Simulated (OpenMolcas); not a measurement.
**A workflow on [C5MoO5]− ([Mo(CO)5]-)**

Aim: a series of 10 runs (ROHF/ANO-RCC-MB, CASSCF(7,6)/ANO-RCC-VDZ, CASPT2(7,6)/ANO-RCC-VDZ, PC-NEVPT2(7,6)/ANO-RCC-VDZ, MC-PDFT[tOPBE](7,6)/ANO-RCC-VDZ, SC-NEVPT2(7,6)/ANO-RCC-VDZ) of C5MoO5. 

The results are computed with OpenMolcas 26.06.

1 further run of the same task is left out (it didn't finish).

### 1 The system as given

[C5MoO5]−: 11 atoms, total charge -1, spin state doublet. SMILES: `[O+]#[C-]->[Mo-](<-[C-]#[O+])(<-[C-]#[O+])(<-[C-]#[O+])<-[C-]#[O+]`. The shape comes from GFN2-xTB, which is rough for such elements, and wasn't checked as a minimum.

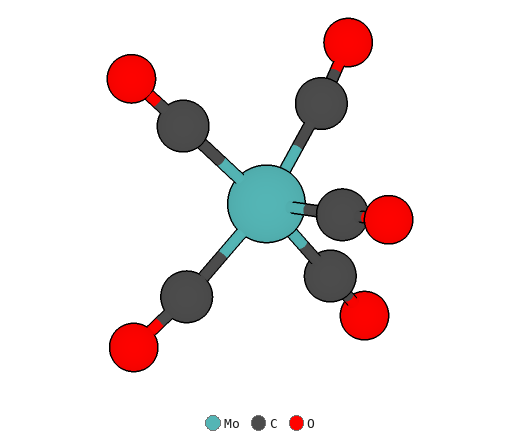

The structure, seen from a chosen angle (molybdenum teal, carbon dark grey, oxygen red).

### 2 The energy at ROHF/ANO-RCC-MB (DKH2) (run 1)

File step1.input:

```
>>> EXPORT MOLCAS_PRINT=2

&gateway
 coord
 11
 angstrom
 Mo      -0.029010      -0.027520      -0.158980
 C        0.008820      -0.050560       1.787630
 O        0.063270      -0.065410       2.945080
 C        1.908350       0.023390      -0.414050
 O        3.040120       0.101240      -0.654080
 C       -0.018240       1.908990      -0.428160
 O        0.012980       3.038900      -0.688480
 C       -1.965060       0.019380      -0.463350
 O       -3.083790       0.106920      -0.759570
 C        0.004300      -1.964700      -0.445910
 O        0.058240      -3.090630      -0.720110
 basis=ANO-RCC-MB
 group=NoSym

&seward

&scf
 uhf
 charge=-1
 spin=2
 prorbitals=1 2

&rasscf
 fileorb=$Project.UnaOrb
 spin=2
 nactel=1 0 0
 inactive=56
 ras2=1
 outorbitals=Canonical
 orblisting=NoCore
```

Command:

```
$ export MOLCAS_MEM=1860
$ pymolcas step1.input > step1.log
```

The log of the run, cut to the lines that bear on the results:

```text
--- Start Module: gateway ---
[...]
--- Stop Module: gateway /rc=_RC_ALL_IS_WELL_ ---
[...]
      Basis functions           77
[...]
--- Start Module: scf ---
[...]
       Convergence after  22 Iterations
[...]
::    Total SCF energy                              -4609.1086166470
[...]
      Total spin, S                                     0.5409229914
[...]
--- Stop Module: scf /rc=_RC_ALL_IS_WELL_ ---
[...]
--- Start Module: rasscf ---
[...]
      Number of active orbitals                  1
[...]
      Spin quantum number                      0.5
[...]
      Active orbitals                            1
[...]
      Number of CSFs                             1
[...]
      Number of root(s) required                 1
[...]
      Convergence after 15 iterations
[...]
      printout of CI-coefficients larger than  0.05 for root  1
      energy=   -4609.103166
      conf/sym  1     Coeff  Weight
             1  u   1.00000 1.00000
      Natural orbitals and occupation numbers for root  1
      sym 1:   1.000000
      ************************************************************************************************************************
      *                                                    Final results                                                     *
[...]
::    RASSCF root number  1 Total energy:  -4609.10316604
[...]
      Total electronic charge=  113.000000
      Total            charge=   -1.000000
[...]
      Dipole Moment (debye):
      Origin of the operator (angstrom)=   -0.0090   -0.0084   -0.0553
                   X= -1.5680E-01               Y= -1.6712E-01               Z= -4.5914E-01           Total=  5.1315E-01
      Center of Charge (angstrom)
[...]
--- Stop Module: rasscf /rc=_RC_ALL_IS_WELL_ ---
[...]
```

Wall time 39 s (1 thread of Arm Neoverse V1, shared host); peak memory 0.45 GiB.

### 3 The excited states at CASSCF(7,6)/ANO-RCC-VDZ (DKH2, RICD fitting, 10 states averaged) (run 2)

File step2.input:

```
* C5MoO5 CASSCF
>>> EXPORT MOLCAS_PRINT=2

&GATEWAY
  Coord
  11
  angstrom
  Mo      -0.029010      -0.027520      -0.158980
  C        0.008820      -0.050560       1.787630
  O        0.063270      -0.065410       2.945080
  C        1.908350       0.023390      -0.414050
  O        3.040120       0.101240      -0.654080
  C       -0.018240       1.908990      -0.428160
  O        0.012980       3.038900      -0.688480
  C       -1.965060       0.019380      -0.463350
  O       -3.083790       0.106920      -0.759570
  C        0.004300      -1.964700      -0.445910
  O        0.058240      -3.090630      -0.720110
  Basis = ANO-RCC-MB
  Group = NoSym

&SEWARD

&RASSCF
  FileOrb = $CurrDir/step1.RasOrb
  Alter = 2
  1 58 65
  1 59 69
  Spin = 2
  Nactel = 7 0 0
  Inactive = 53
  Ras2 = 6
  CIRoot = 10 10 1
  OrbListing = Nothing
>>> COPY $Project.RunFile RUNFIL1
>>> COPY $Project.RasOrb INPORB

&GATEWAY
  Coord
  11
  angstrom
  Mo      -0.029010      -0.027520      -0.158980
  C        0.008820      -0.050560       1.787630
  O        0.063270      -0.065410       2.945080
  C        1.908350       0.023390      -0.414050
  O        3.040120       0.101240      -0.654080
  C       -0.018240       1.908990      -0.428160
  O        0.012980       3.038900      -0.688480
  C       -1.965060       0.019380      -0.463350
  O       -3.083790       0.106920      -0.759570
  C        0.004300      -1.964700      -0.445910
  O        0.058240      -3.090630      -0.720110
  Basis = ANO-RCC-VDZ
  Group = NoSym
  RICD

&SEWARD
>>> COPY $Project.RunFile RUNFIL2

&EXPBAS

&RASSCF
  FileOrb = $Project.ExpOrb
  Spin = 2
  Nactel = 7 0 0
  Inactive = 53
  Ras2 = 6
  CIRoot = 10 10 1
  OrbListing = NoCore
```

Command:

```
$ export MOLCAS_MEM=1860
$ pymolcas step2.input > step2.log
```

The log of the run:

```text
--- Start Module: gateway ---

                                              &GATEWAY

                       available to each process: 1.9 GB of memory, 1 thread

++    Symmetry information:
      ---------------------

                    Character Table for C1

                             E
                    a        1  x, y, xy, Rz, z, xz, Ry, yz, Rx, I
--

++    Basis set information:
      ----------------------

      Basis set label: MO.ANO-RCC...5S4P2D.

      Electronic valence basis set:
      ------------------
      Associated Effective Charge  42.000000 au
      Associated Actual Charge     42.000000 au
      Nuclear Model: Point charge

      Shell  nPrim  nBasis  Cartesian Spherical Contaminant
         s      21       5        X
         p      18       4        X
         d      13       2                 X

      Basis set label: C.ANO-RCC...2S1P.

      Electronic valence basis set:
      ------------------
      Associated Effective Charge   6.000000 au
      Associated Actual Charge      6.000000 au
      Nuclear Model: Point charge

      Shell  nPrim  nBasis  Cartesian Spherical Contaminant
         s      14       2        X
         p       9       1        X

      Basis set label: O.ANO-RCC...2S1P.

      Electronic valence basis set:
      ------------------
      Associated Effective Charge   8.000000 au
      Associated Actual Charge      8.000000 au
      Nuclear Model: Point charge

      Shell  nPrim  nBasis  Cartesian Spherical Contaminant
         s      14       2        X
         p       9       1        X

      Basis set label: C.ANO-RCC...2S1P.

      Electronic valence basis set:
      ------------------
      Associated Effective Charge   6.000000 au
      Associated Actual Charge      6.000000 au
      Nuclear Model: Point charge

      Shell  nPrim  nBasis  Cartesian Spherical Contaminant
         s      14       2        X
         p       9       1        X

      Basis set label: O.ANO-RCC...2S1P.

      Electronic valence basis set:
      ------------------
      Associated Effective Charge   8.000000 au
      Associated Actual Charge      8.000000 au
      Nuclear Model: Point charge

      Shell  nPrim  nBasis  Cartesian Spherical Contaminant
         s      14       2        X
         p       9       1        X

      Basis set label: C.ANO-RCC...2S1P.

      Electronic valence basis set:
      ------------------
      Associated Effective Charge   6.000000 au
      Associated Actual Charge      6.000000 au
      Nuclear Model: Point charge

      Shell  nPrim  nBasis  Cartesian Spherical Contaminant
         s      14       2        X
         p       9       1        X

      Basis set label: O.ANO-RCC...2S1P.

      Electronic valence basis set:
      ------------------
      Associated Effective Charge   8.000000 au
      Associated Actual Charge      8.000000 au
      Nuclear Model: Point charge

      Shell  nPrim  nBasis  Cartesian Spherical Contaminant
         s      14       2        X
         p       9       1        X

      Basis set label: C.ANO-RCC...2S1P.

      Electronic valence basis set:
      ------------------
      Associated Effective Charge   6.000000 au
      Associated Actual Charge      6.000000 au
      Nuclear Model: Point charge

      Shell  nPrim  nBasis  Cartesian Spherical Contaminant
         s      14       2        X
         p       9       1        X

      Basis set label: O.ANO-RCC...2S1P.

      Electronic valence basis set:
      ------------------
      Associated Effective Charge   8.000000 au
      Associated Actual Charge      8.000000 au
      Nuclear Model: Point charge

      Shell  nPrim  nBasis  Cartesian Spherical Contaminant
         s      14       2        X
         p       9       1        X

      Basis set label: C.ANO-RCC...2S1P.

      Electronic valence basis set:
      ------------------
      Associated Effective Charge   6.000000 au
      Associated Actual Charge      6.000000 au
      Nuclear Model: Point charge

      Shell  nPrim  nBasis  Cartesian Spherical Contaminant
         s      14       2        X
         p       9       1        X

      Basis set label: O.ANO-RCC...2S1P.

      Electronic valence basis set:
      ------------------
      Associated Effective Charge   8.000000 au
      Associated Actual Charge      8.000000 au
      Nuclear Model: Point charge

      Shell  nPrim  nBasis  Cartesian Spherical Contaminant
         s      14       2        X
         p       9       1        X
--

++    Molecular structure info:
      -------------------------

                    ************************************************
                    **** Cartesian Coordinates / bohr, angstrom ****
                    ************************************************

     Center  Label                x              y              z                     x              y              z
        1      MO1             -0.054821      -0.052005      -0.300429             -0.029010      -0.027520      -0.158980
        2      C2               0.016667      -0.095545       3.378131              0.008820      -0.050560       1.787630
        3      O3               0.119563      -0.123607       5.565395              0.063270      -0.065410       2.945080
[... 7 lines of this table left out ...]
       11      O11              0.110058      -5.840444      -1.360811              0.058240      -3.090630      -0.720110

                    ***************************************
                    *    InterNuclear Distances / bohr    *
                    ***************************************

[... 96 lines left out ...]
      Nuclear repulsion energy =  998.39991327
[... 90 lines left out ...]
      Note: transformation to natural orbitals
[... 13 lines left out ...]
      printout of CI-coefficients larger than  0.05 for root  2
[... 11 lines left out ...]
      energy=   -4609.041359
[... 10 lines left out ...]
      conf/sym  111111     Coeff  Weight
[... 16 lines left out ...]
      printout of CI-coefficients larger than  0.05 for root  6
[... 9 lines left out ...]
      energy=   -4608.998476
[... 9 lines left out ...]
      conf/sym  111111     Coeff  Weight
[... 15 lines left out ...]
      printout of CI-coefficients larger than  0.05 for root 10
[... 11 lines left out ...]
      Natural orbitals and occupation numbers for root  2
[... 11 lines left out ...]
      Natural orbitals and occupation numbers for root  6
[... 11 lines left out ...]
      Natural orbitals and occupation numbers for root 10
[... 20 lines left out ...]
      Final state energy(ies):
[... 5 lines left out ...]
::    RASSCF root number  4 Total energy:  -4609.03503335
[... 3 lines left out ...]
::    RASSCF root number  8 Total energy:  -4608.99295568
[... 31 lines left out ...]
      Dipole Moment (debye):
[... 245 lines left out ...]
      Dipole Moment (debye):
[... 245 lines left out ...]
      Dipole Moment (debye):
[... 245 lines left out ...]
      Dipole Moment (debye):
[... 245 lines left out ...]
      Dipole Moment (debye):
[... 218 lines left out ...]
      Natural orbitals for root   2 are written to the RASORB.2 file
[... 3 lines left out ...]
      Natural orbitals for root   6 are written to the RASORB.6 file
[... 3 lines left out ...]
      Natural orbitals for root  10 are written to the RASORB.10 file
[... 3 lines left out ...]
      Spin density orbitals for root   4 are written to the SPDORB.4 file
[... 3 lines left out ...]
      Spin density orbitals for root   8 are written to the SPDORB.8 file
[... 343 lines left out ...]
      weights                                0.100 0.100 0.100 0.100 0.100 0.100 0.100 0.100 0.100 0.100
[... 49 lines left out ...]
      printout of CI-coefficients larger than  0.05 for root  1
[... 11 lines left out ...]
      energy=   -4609.544840
[... 9 lines left out ...]
      conf/sym  111111     Coeff  Weight
[... 15 lines left out ...]
      printout of CI-coefficients larger than  0.05 for root  5
[... 6 lines left out ...]
      energy=   -4609.503094
[... 9 lines left out ...]
      conf/sym  111111     Coeff  Weight
[... 15 lines left out ...]
      printout of CI-coefficients larger than  0.05 for root  9
[... 9 lines left out ...]
      energy=   -4609.448441
[... 13 lines left out ...]
      Natural orbitals and occupation numbers for root  3
[... 11 lines left out ...]
      Natural orbitals and occupation numbers for root  7
[... 12 lines left out ...]
      *                                                    Final results                                                     *
[... 19 lines left out ...]
::    RASSCF root number  1 Total energy:  -4609.60832320
[... 3 lines left out ...]
::    RASSCF root number  5 Total energy:  -4609.51351305
[... 3 lines left out ...]
::    RASSCF root number  9 Total energy:  -4609.46272922
[... 163 lines left out ...]
      Von Neumann Entropy (Root   2) =  0.79114
[... 257 lines left out ...]
      Von Neumann Entropy (Root   4) =  1.44600
[... 257 lines left out ...]
      Von Neumann Entropy (Root   6) =  1.74555
[... 257 lines left out ...]
      Von Neumann Entropy (Root   8) =  1.82645
[... 257 lines left out ...]
      Von Neumann Entropy (Root  10) =  1.74001
[... 17 lines left out ...]
      Total electronic charge=  113.000000

      Total            charge=   -1.000000
--

      Expectation values of various properties for root number: 10
      -----------------------------------------------------------

++    Molecular properties:
      ---------------------

      Charge (e):
                      =   -1.0000
      Dipole Moment (debye):
      Origin of the operator (angstrom)=   -0.0090   -0.0084   -0.0553
                   X=  1.0417E-01               Y= -1.9788E-01               Z=  1.7275E+00           Total=  1.7419E+00
      Center of Charge (angstrom)
                     X=   -0.03063997               Y=    0.03278764               Z=   -0.41500461
      Quadrupole Moment (debye*angstrom):
      Origin of the operator (angstrom)=   -0.0090   -0.0084   -0.0553
                  XX= -1.2501E+02              XY=  1.7586E-01              XZ= -9.3109E-01              YY= -9.9912E+01
                  YZ=  3.5660E-01              ZZ= -9.4704E+01
      In traceless form (debye*angstrom)
                  XX= -2.7698E+01              XY=  2.6378E-01              XZ= -1.3966E+00              YY=  9.9430E+00
                  YZ=  5.3491E-01              ZZ=  1.7755E+01
--

      Mulliken spin population analysis for root number: 10
      ---------------------------------------------------

++    Molecular charges:
      ------------------

      Mulliken spin population per centre and basis function type
      ---------------------------------------------------

                MO1     C2      O3      C4      O5      C6      O7      C8      O9      C10     O11
      1s       0.0000  0.0000  0.0000 -0.0000  0.0000 -0.0000  0.0000 -0.0000  0.0000 -0.0000  0.0000
      2s      -0.0000 -0.0001  0.0000 -0.0001  0.0000  0.0113 -0.0000  0.0000  0.0000  0.0115 -0.0000
      2px      0.0000 -0.0001 -0.0000  0.0012  0.0005  0.0103  0.0051  0.0015  0.0006  0.0075  0.0034
[... 33 lines of this table left out ...]
      Total    0.0090  0.0095  0.0057  0.3630  0.1029  0.0051  0.0058  0.3877  0.1086 -0.0014  0.0040

      Total electronic spin=    1.000000
--

      LoProp population analysis for root number: 10
      -----------------------------------------------

++    LoProp analysis:
      ----------------

++    Static properties:
      ------------------

      LoProp Charges per center

                   MO1      C2       O3       C4       O5       C6       O7       C8       O9       C10
      Nuclear     42.0000   6.0000   8.0000   6.0000   8.0000   6.0000   8.0000   6.0000   8.0000   6.0000
      Electronic -41.4781  -5.8217  -8.3140  -6.1469  -8.4416  -5.7982  -8.2949  -6.1638  -8.4439  -5.8012

      Total        0.5219   0.1783  -0.3140  -0.1469  -0.4416   0.2018  -0.2949  -0.1638  -0.4439   0.1988

                   O11
      Nuclear      8.0000
      Electronic  -8.2956

      Total       -0.2956
--

      Natural Bond Order analysis for root number: 10

++    Natural Bond Order analysis
      ---------------------------
      Based on LoProp computed density
      -------------------------------------------------------------------------------------
      Atom A       Atom B       Bond Order
      -------------------------------------------------------------------------------------
      NBO located      0.904 non-bonded electrons on atom MO1
      NBO located      0.906 non-bonded electrons on atom MO1
      NBO located      0.961 non-bonded electrons on atom MO1
      NBO located      0.961 non-bonded electrons on atom MO1
      NBO located      0.996 non-bonded electrons on atom MO1
      NBO located      0.999 non-bonded electrons on atom MO1
      NBO located      0.999 non-bonded electrons on atom MO1
      NBO located      1.000 non-bonded electrons on atom MO1
      NBO located      1.000 non-bonded electrons on atom MO1
      NBO located      1.000 non-bonded electrons on atom MO1
      NBO located      1.000 non-bonded electrons on atom MO1
      NBO located      1.000 non-bonded electrons on atom MO1
      NBO located      1.000 non-bonded electrons on atom MO1
      NBO located      1.000 non-bonded electrons on atom MO1
      NBO located      1.000 non-bonded electrons on atom MO1
      NBO located      1.000 non-bonded electrons on atom MO1
      NBO located      1.000 non-bonded electrons on atom MO1
      NBO located      1.000 non-bonded electrons on atom MO1
      NBO located      0.995 non-bonded electrons on atom C2
      NBO located      0.999 non-bonded electrons on atom O3
      NBO located      0.995 non-bonded electrons on atom C4
      NBO located      0.999 non-bonded electrons on atom O5
      NBO located      0.994 non-bonded electrons on atom C6
      NBO located      0.999 non-bonded electrons on atom O7
      NBO located      0.995 non-bonded electrons on atom C8
      NBO located      0.999 non-bonded electrons on atom O9
      NBO located      0.994 non-bonded electrons on atom C10
      NBO located      0.999 non-bonded electrons on atom O11
      The remaining   31.555 electrons are to be considered as diffuse
--

--

      Average orbitals are written to the RASORB file
      Natural orbitals for root   1 are written to the RASORB.1 file
      Natural orbitals for root   2 are written to the RASORB.2 file
      Natural orbitals for root   3 are written to the RASORB.3 file
      Natural orbitals for root   4 are written to the RASORB.4 file
      Natural orbitals for root   5 are written to the RASORB.5 file
      Natural orbitals for root   6 are written to the RASORB.6 file
      Natural orbitals for root   7 are written to the RASORB.7 file
      Natural orbitals for root   8 are written to the RASORB.8 file
      Natural orbitals for root   9 are written to the RASORB.9 file
      Natural orbitals for root  10 are written to the RASORB.10 file
      Spin density orbitals for root   1 are written to the SPDORB.1 file
      Spin density orbitals for root   2 are written to the SPDORB.2 file
      Spin density orbitals for root   3 are written to the SPDORB.3 file
      Spin density orbitals for root   4 are written to the SPDORB.4 file
      Spin density orbitals for root   5 are written to the SPDORB.5 file
      Spin density orbitals for root   6 are written to the SPDORB.6 file
      Spin density orbitals for root   7 are written to the SPDORB.7 file
      Spin density orbitals for root   8 are written to the SPDORB.8 file
      Spin density orbitals for root   9 are written to the SPDORB.9 file
      Spin density orbitals for root  10 are written to the SPDORB.10 file

--- Stop Module: rasscf /rc=_RC_ALL_IS_WELL_ ---
           step2.rasscf.molden.7 step2.rasscf.molden.8 step2.rasscf.molden.9 step2.rasscf.molden.10 step2.LoProp.molden step2.RasOrb step2.RasOrb.1 step2.RasOrb.2 step2.RasOrb.3
           step2.RasOrb.4 step2.RasOrb.5 step2.RasOrb.6 step2.RasOrb.7 step2.RasOrb.8 step2.RasOrb.9 step2.RasOrb.10 step2.rasscf.h5 step2.SpdOrb.1 step2.SpdOrb.2 step2.SpdOrb.3
           step2.SpdOrb.4 step2.SpdOrb.5 step2.SpdOrb.6 step2.SpdOrb.7 step2.SpdOrb.8 step2.SpdOrb.9 step2.SpdOrb.10 xmldump
--- Module rasscf spent 24 seconds ---

.##################.
.# Happy landing! #.
.##################.

    Timing: Wall=80.45 User=71.99 System=5.87
```

Wall time 81 s (1 thread of Arm Neoverse V1, shared host); peak memory 0.45 GiB.

The roots found:

```
excited state  energy (eV)
            1        1.727
            2        1.766
            3        2.012
            4        2.580
            5        2.863
            6        3.297
            7        3.321
            8        3.962
            9        4.351
```

Runs 3 to 9 aren't shown in full; the table further down has their settings and results.

(Part 1 of 2 ends here.)
